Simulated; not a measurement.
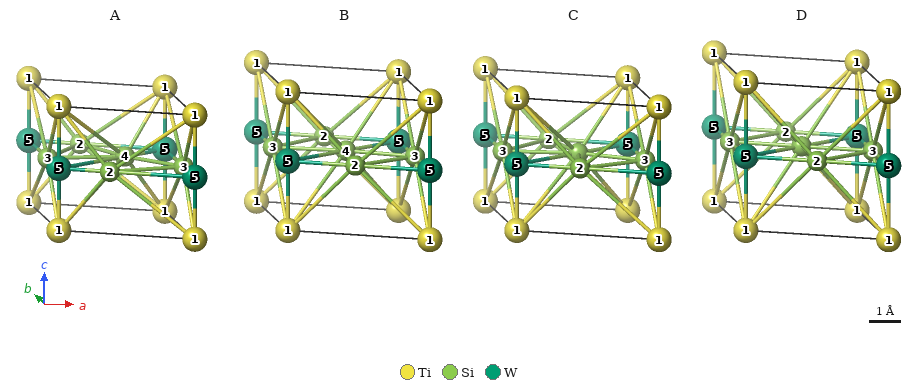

4 geometries from one relaxation of solid TiSi3W (a generated structure, set up in P-62m) (coarse preliminary run), in shuffled order. The picture is a ball-and-stick view of the cell of the calculation, seen from a free direction.

Level of theory: DFT PBE, scalar-relativistic, plane waves, PAW. (plane-wave cutoff 420 eV; k-point mesh 6 × 6 × 4; occupations gaussian; smearing width 0.1 eV; no spin polarisation; cell and atoms relaxed; force threshold 0.04 eV/Å; at most 70 steps)

### Put them in the order of the run, from the start to the converged end.

A, C, B, D. They are steps 0, 2, 3, 10, at +3863 meV per atom, +498 meV per atom, +125 meV per atom relative to the last. The largest moves relative to the cell, 0.62 Å, are those of Si2, Si3 and Si4. Si2 goes along +a. Ti and W stay in place. The drawn cell changes as follows: a = b 4.730 → 4.969 Å (+5.0 %), c 4.192 → 5.006 Å (+19.4 %); the volume changes by +31.7 %. Some distances before and after: Si2–Si3 3.082 → 4.304 Å, Ti1–Si2 2.750 → 3.527 Å, Si2–W5 1.779 → 2.485 Å, Si2–W5 (another image) 2.951 → 2.484 Å. Bond angles that change, for instance: Si2–Si3–Si4 166.4° → 119.9°, Si2–Si3–Si4 73.6° → 120.1°, Si2–Si3–Si2 133.6° → 179.9°. The space group (tolerance 0.01 Å) goes from P-62m (No. 189) to P6/mmm (No. 191). The energy falls by 3863 meV per atom in 8 accepted moves (10 points after the start). The largest force component goes from 24 to 0.011 eV/Å. The pressure goes from 100.14 to 0.15 GPa. At 2 points the geometry stayed and the basis and grid were re-selected for the new cell (energy shift of 8.9 meV per atom at most each time). Cost: 69 s on 1 thread of Arm Neoverse V1, on a shared host, peak memory 0.38 GiB.

Limits of the set-up: the k-point mesh may be coarse for a cell with partly filled bands.
